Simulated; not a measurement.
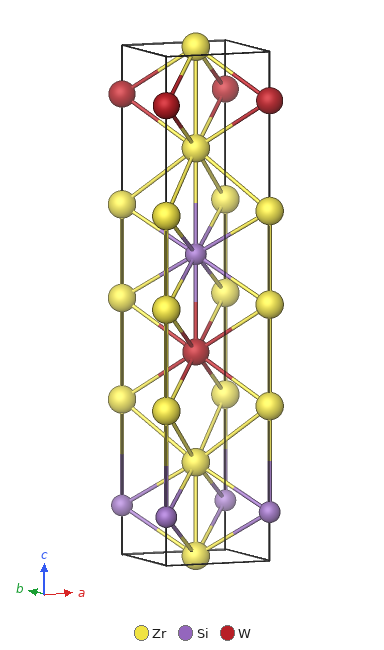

Drawn in the ball-and-stick manner and seen slightly off an axis. The box is the conventional unit cell; atoms on or close to its faces, edges and corners are drawn wherever they repeat. Cell: a = 3.48 Å, b = 3.48 Å, c = 15.84 Å, α = 90.00°, β = 90.00°, γ = 90.00°.

It goes back to a random cell made by a generator, so it need not be a real form of the compound. Earlier steps of the study may have refined or changed the cell and positions. It was the input of a calculation with the program.

**Describe the crystal.**

The compound is Zr3SiW. Space group I4mm (No. 107), lattice body-centred tetragonal. The cell has 10 atoms, namely 6 Zr, 2 Si, 2 W. Within bonding distance, the neighbour counts come to Zr 9 to 10 (mean 9.7), Si 10 and W 9. Not all metal-metal contacts are counted.

Computational set-up: DFT PBE, scalar-relativistic, plane waves, PAW, an energy cutoff of 420 eV, k-points about 0.16 Å⁻¹ apart, Gaussian smearing of 0.1 eV, no spin polarisation.

**Is it conducting or gapped at this level?**

A metal: bands cross the Fermi level.

**List the Bader charges.**

Zr +0.63 to +1.10 e; Si -1.29 e; W -1.17 e.

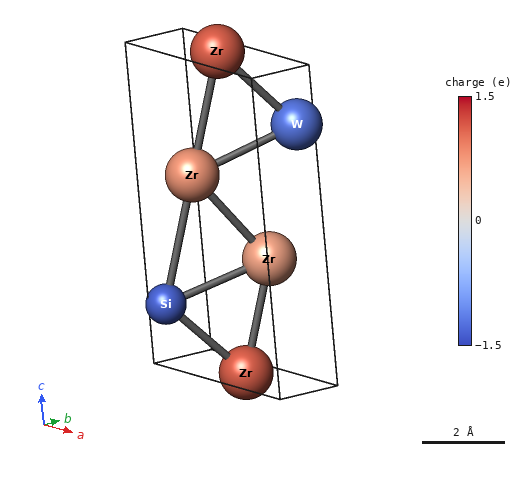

The atoms coloured by those charges. The run's cell of 5 atoms is drawn in a reduced setting, so axes and origin can differ from the first picture.

**Has the structure come to rest?**

Yes. All forces vanish to within 0.01 eV/Å. The pressure is 0.0 GPa, close to zero.

Timing: the PBE single point behind this (5 atoms in its input) needed 2.6 min of wall time on one thread of Intel Xeon 6975P-C (Granite Rapids), with a peak memory of 1.6 GiB. The command was `dft run input.yaml --threads 1 --pin off --max-ram 2560MiB --backend cpu --events-out ev --progress --plain --runs-dir out`. The host was shared, so the time is rough. The program was a development build.
